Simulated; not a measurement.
## Electronic structure of C$_{2}$H$_{3}$AlFN (SMILES N=[C]1[AlH][CH]1F) in real space

Input

```
crystal:
  periodic: [false, false, false]
  atoms:
    - {symbol: N, position_ang: [-1.107903, 0.304522, 1.477807]}
    - {symbol: C, position_ang: [-0.347986, -0.234145, 0.625482]}
    - {symbol: Al, position_ang: [1.526946, -0.365118, 0.169612]}
    - {symbol: C, position_ang: [-0.139538, -0.085167, -0.843071]}
    - {symbol: F, position_ang: [-0.825921, 0.847387, -1.572326]}
    - {symbol: H, position_ang: [-1.842121, 0.863211, 1.028324]}
    - {symbol: H, position_ang: [3.096177, -0.300958, 0.351100]}
    - {symbol: H, position_ang: [-0.267553, -1.086733, -1.292625]}
basis:
  gaussian: {orbitals: def2-TZVPP}
hamiltonian: {xc: pbe0, dispersion: d4}
output: {orbitals: {seedname: orbitals}}
```

Command:

```sh
dft run in.yaml --threads 2 --pin off --events-out ev --progress --plain --max-ram 4352MiB
```

Geometry: PBE0-D4/def2-TZVP.

All numbers below come from RKS PBE0-D4/def2-TZVPP.

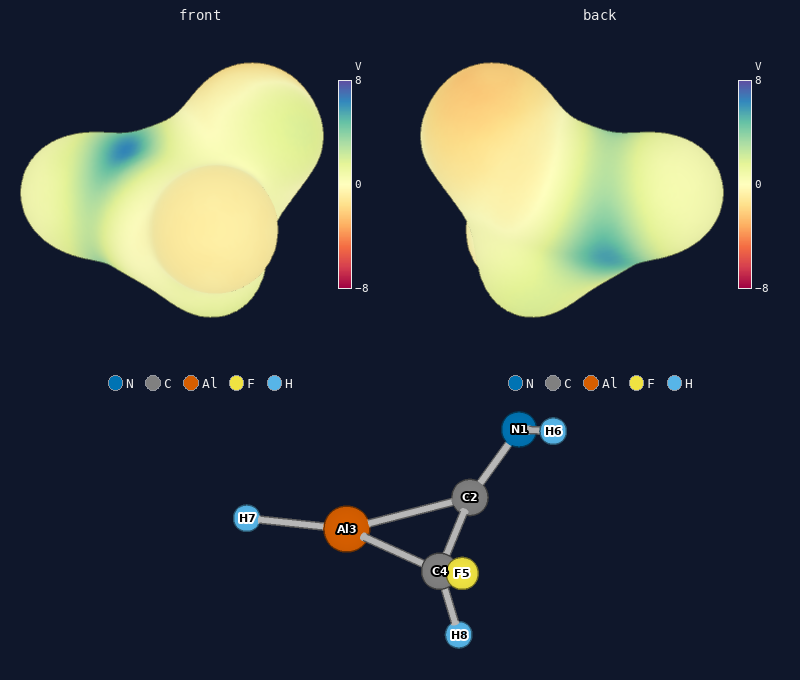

Figure 1. The molecular electrostatic potential painted on the density surface at 0.004 e/bohr³, seen from the front and from behind; red is negative and blue positive. The bare structure is drawn below in the same view.

### Which sites attract a positive test charge, and which a negative one?

A positive charge is drawn to the negative regions and a negative charge to the positive ones. The most negative region (about −2.3 V) lies over N1, the most positive (about +6.0 V) over Al3. N1 is a likely acceptor of a hydrogen bond.

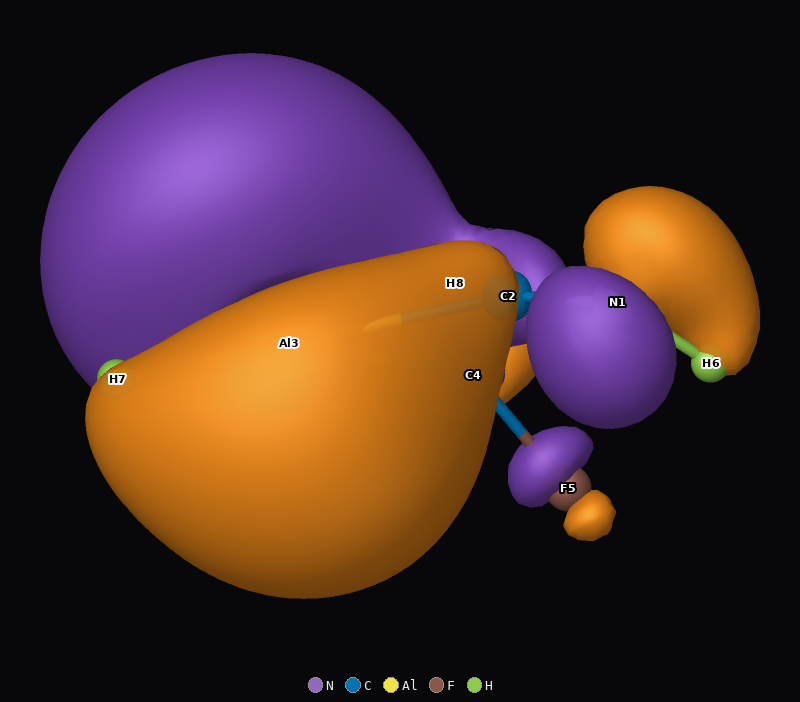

Figure 2. One frontier orbital at ±0.08 Å⁻³ᐟ² (orange and purple are the two phases), seen from one side.

### Which orbital is it: HOMO or LUMO?

The LUMO, at −2.18 eV. Its weight (Hirshfeld) is mainly on Al3 (about 70 %), C2 (about 10 %) and N1 (about 10 %).

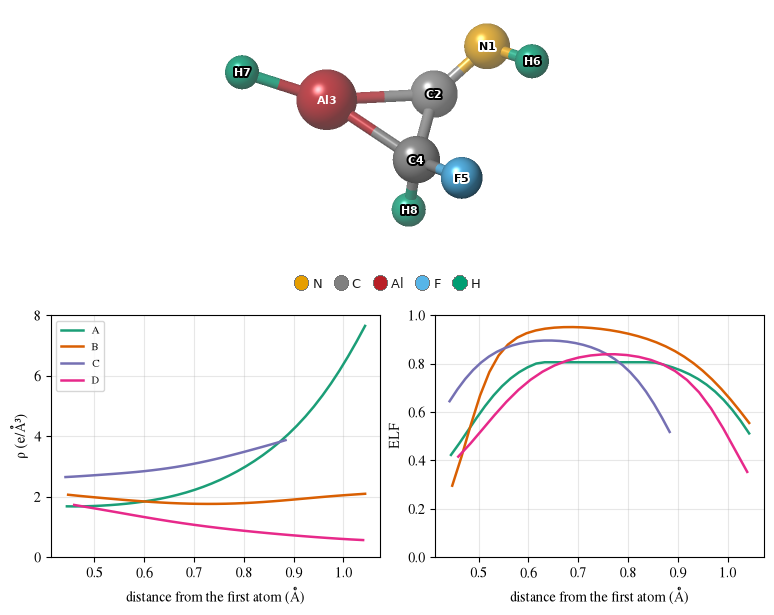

Figure 3. Total electron density and electron localisation function along straight lines between neighbouring atoms. The curves leave out the atomic cores. The structure is drawn too.

### Which curve belongs to which contact (C–Al, C–C, C–F and C–N)? The first atom named is at distance zero.

Curve A: C–F (1.37 Å): ρ is about 2.1 e/Å³ halfway, with its minimum of 1.7 e/Å³ about 0.5 Å from C; the ELF peaks at about 0.80 between the atoms: a shared but strongly polarised pair. Curve B: C–C (1.49 Å): the density is about 1.8 e/Å³ at the midpoint; the ELF peaks at about 0.95 between the atoms: a covalent bond. Curve C: C–N (1.26 Å): ρ is about 2.9 e/Å³ halfway; the ELF peaks at about 0.90 between the atoms (a multiple bond). Curve D: C–Al (1.93 Å): ρ at the midpoint is about 0.64 e/Å³; the ELF peaks at about 0.85 between the atoms (a shared but strongly polarised pair).

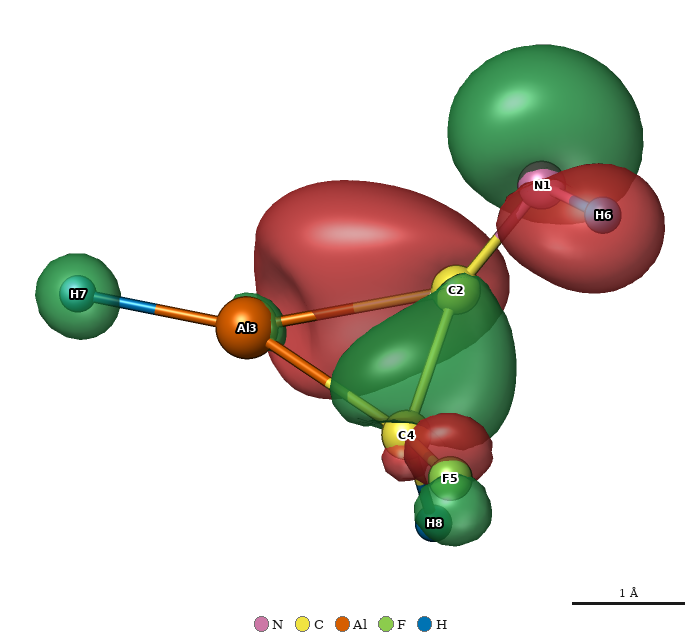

Figure 4. The HOMO at ±0.15 Å⁻³ᐟ² (green and red are the two phases), seen at a tilt.

### What is the character of this orbital?

It lies mainly on N1 (about 35 %), C2 (about 25 %), Al3 (about 20 %), C4 (about 10 %) and H6 (about 5 %). Its energy is −6.50 eV.

Timing: the PBE0-D4/def2-TZVPP single point behind this (8 atoms in its input) took 3.4 s on 2 threads of Intel Xeon Platinum 8375C. The host was shared, and the program was a development build.
